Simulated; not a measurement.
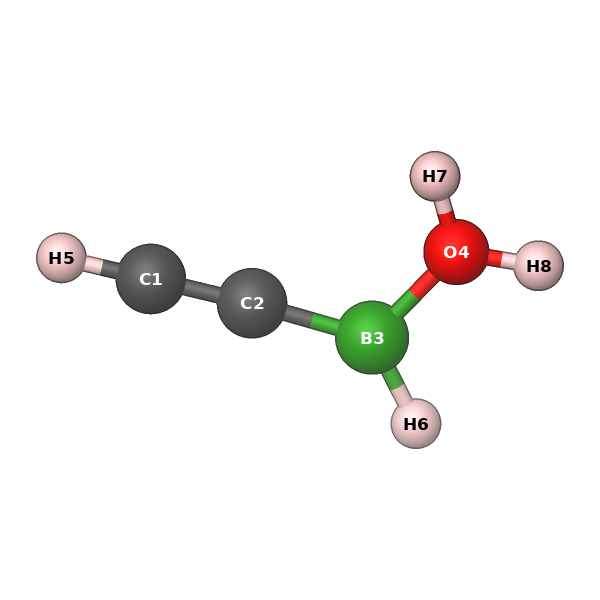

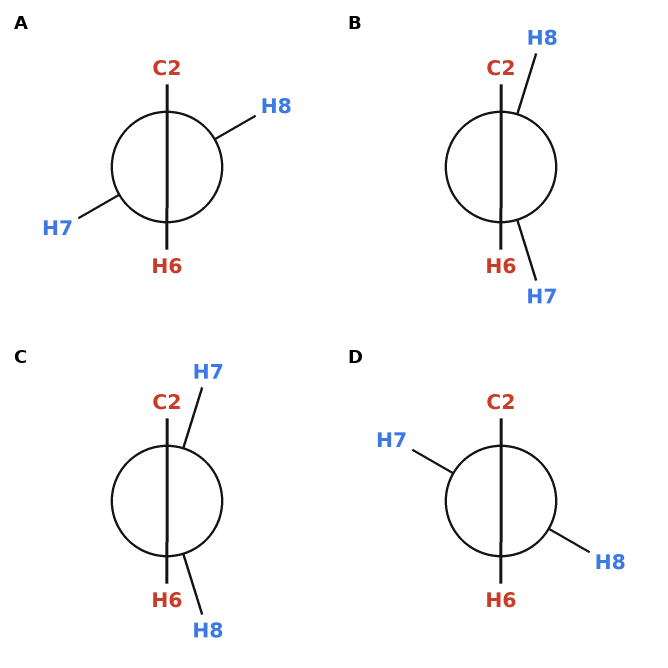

Atoms fade into the background with distance from the viewer. Bonds that would overlap in a projection are set slightly apart. Charge +1, singlet. The geometry was computed by an optimisation with PBE-D4/def2-SVP. No frequency run is at hand to confirm it as a minimum.

Which Newman projection shows the view along B3–O4, with B3 in front?

Answer. C. The torsion angle C2–B3–O4–H7 is 0°, synperiplanar (eclipsed).

The calculation behind this (8 atoms in its input) took 3.7 s of wall time on 2 threads of Intel Xeon 6975P-C. The host was shared, so the time is rough. The program was a development build.
